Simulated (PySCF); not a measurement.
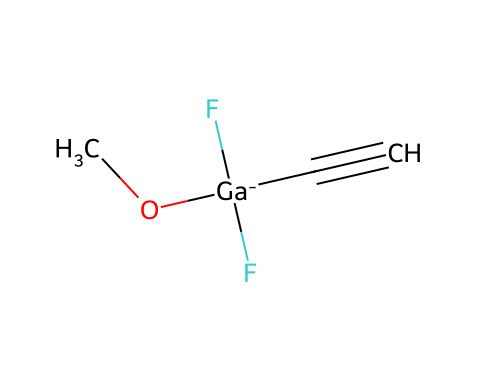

Simulated data, not a measurement (program: PySCF).

Charge −1, singlet.

Write the SMILES.

Answer. C#[C][Ga-]([F])([F])[O]C

What is the molecular formula?

Answer. C3H4F2GaO, charge -1.

An optimisation with GFN2-xTB gave a structure of which point group?

Answer. C1. Other conformers may differ.

Run time: the TDDFT B3LYP/def2-SVPD run behind this (11 atoms in its input) took 88 s on one thread of Intel Xeon at 2.5 GHz, with a peak memory of 0.79 GiB. The host was shared, so the time is rough.
